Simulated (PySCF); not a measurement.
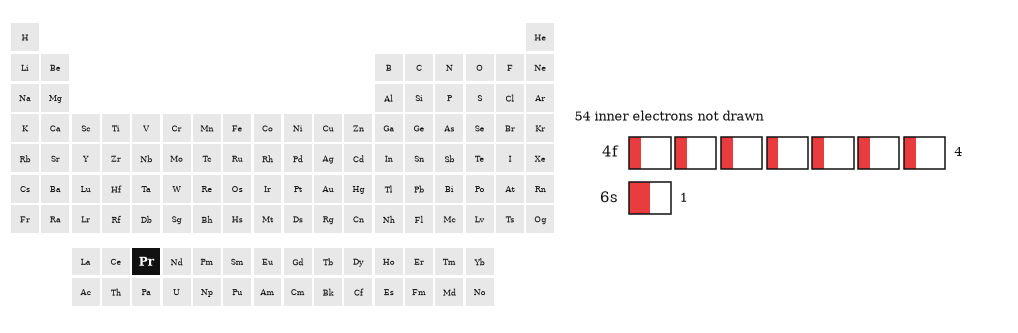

Fig. 1: Left, the place of praseodymium in the periodic table; right, the outer shells of the nominal configuration: a box for each of the 2l + 1 orbitals, shaded by the share of the shell that is filled, with the electron count at the right.

**Pr: atomic calculation**

System: Pr, configuration 1s2 2s2 2p6 3s2 3p6 3d10 4s2 4p6 4d10 4f4 5s2 5p6 6s1, multiplicity 6.
Method: unrestricted PBE, x2c-TZVPPall plus 1 even-tempered diffuse shell per l, spin-free X2C-1e, Gaussian nucleus (PySCF).

### The input
```python
from pyscf import gto, scf, dft, mp, cc
import basis_set_exchange as bse
mol = gto.M(atom="Pr 0 0 0", charge=0, spin=5, symmetry="D2h",
            basis=gto.basis.parse(bse.get_basis("x2c-TZVPPall", elements=["Pr"], fmt="nwchem", augment_diffuse=1)),
            nucmod="G")
mf = dft.UKS(mol, xc="PBE").sfx2c1e()
mf.irrep_nelec = {'Ag': (10, 9), 'B1g': (2, 2), 'B2g': (2, 2), 'B3g': (2, 2), 'Au': (1, 0), 'B1u': (6, 4), 'B2u': (5, 4), 'B3u': (4, 4)}
mf.kernel()
```

The script is an equivalent of what the driver set up; the driver started from orbitals of its own, so the log can be shorter than this script's would be, and it computed the properties (radii, ⟨L²⟩, response) afterwards. It held the occupations shell by shell, which the script's counts by irreducible representation don't always enforce.

Hardware: 1 CPU thread, shared host.

### Log (extracts)
```
damping factor = 0
level_shift factor = 0
DIIS = <class 'pyscf.scf.diis.CDIIS'>
diis_start_cycle = 1
diis_space = 10
diis_damp = 0
SCF conv_tol = 1e-09
SCF conv_tol_grad = None
number electrons alpha = 32  beta = 27
XC functionals = PBE
    J. P. Perdew, K. Burke, and M. Ernzerhof.,  Phys. Rev. Lett. 77, 3865 (1996)
    J. P. Perdew, K. Burke, and M. Ernzerhof.,  Phys. Rev. Lett. 78, 1396 (1997)
    J. P. Perdew, K. Burke, and M. Ernzerhof.,  Phys. Rev. Lett. 77, 3865 (1996)
    J. P. Perdew, K. Burke, and M. Ernzerhof.,  Phys. Rev. Lett. 78, 1396 (1997)
cycle= 1 E= -9235.89002641543  delta_E= 0.137  |g|= 0.812  |ddm|= 0.947
cycle= 2 E= -9235.28058225983  delta_E= 0.609  |g|= 1.97  |ddm|= 2.32
cycle= 3 E= -9235.99768050878  delta_E= -0.717  |g|= 0.476  |ddm|= 1.44
cycle= 4 E= -9236.06419421168  delta_E= -0.0665  |g|= 0.143  |ddm|= 0.608
cycle= 5 E= -9236.0704662276  delta_E= -0.00627  |g|= 0.00728  |ddm|= 0.103
cycle= 6 E= -9236.07048587729  delta_E= -1.96e-05  |g|= 0.00146  |ddm|= 0.00874
cycle= 7 E= -9236.07048643828  delta_E= -5.61e-07  |g|= 0.000327  |ddm|= 0.000951
cycle= 8 E= -9236.07048646998  delta_E= -3.17e-08  |g|= 1.83e-05  |ddm|= 0.000261
cycle= 9 E= -9236.07048647009  delta_E= -1.16e-10  |g|= 5.88e-06  |ddm|= 6.2e-05
converged SCF energy = -9236.07048647009  <S^2> = 8.7506731  2S+1 = 6.0002244
```

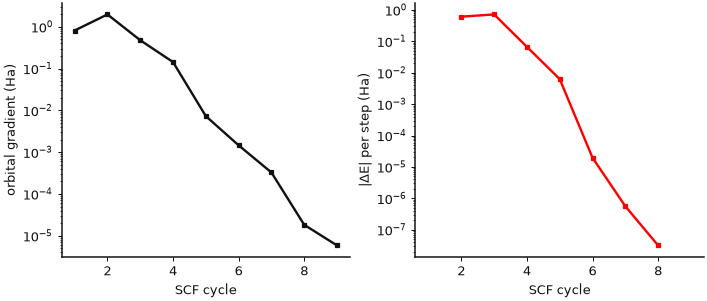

Fig. 2: Convergence: orbital gradient and change of the energy from step to step (the smallest changes aren't drawn) against the SCF cycle. The residual comes down, with one marked jump up, by a factor of about 2, at step 2. It goes from 0.81 to 5.9×10⁻⁶ in 9 steps.

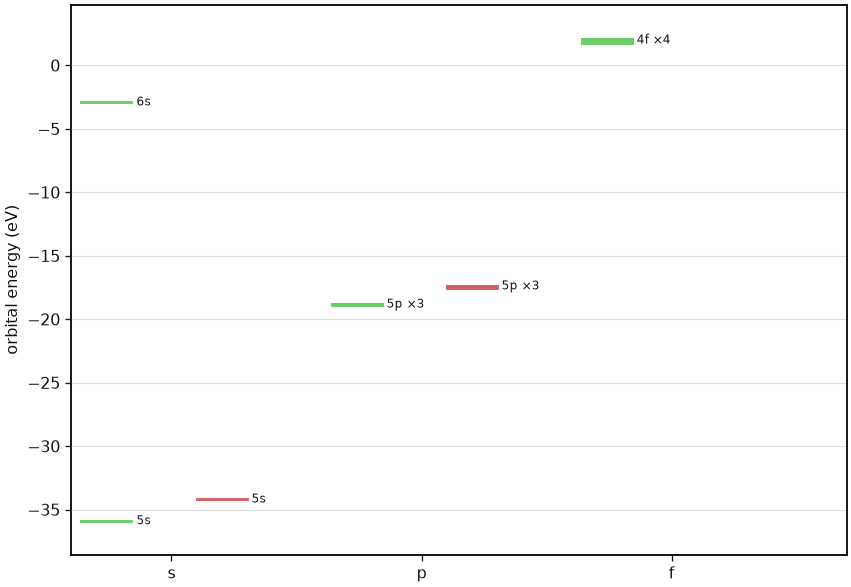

Fig. 3: Orbital energies of the mean field, from the top down to −35.9 eV, by angular momentum, α spin at the left of each column and β at the right; ×n counts the orbitals under one label. Empty levels that the record names by l alone aren't drawn. The highest filled orbital is 4f α at 2.12 eV, the lowest empty one s β at −1.67 eV. A filled level above zero isn't a property of the atom (see the remarks).

### Key numbers

- outcome: converged; a filled orbital lies above zero
- total energy: −9236.0705 hartree
- ⟨S²⟩: 8.751
- ⟨L²⟩: 34.00
- SCF iterations: 9
- CPU time: 7.8 s (integrals apart)

### Notes

The highest filled orbital (4f, 2.12 eV) lies above zero. Either the basis lacks functions of the right size for that shell or the functional's self-interaction leaves it unbound, so its level and radius depend on the basis and aren't properties of the atom. The driver held the occupations shell by shell, and empty p and d levels lie below the filled 4f. The script shown fixes the counts by irreducible representation only, so by itself it can fall to another configuration. This is not the ground configuration of the species. ⟨L²⟩ departs from that of the intended term, so the determinant mixes terms.
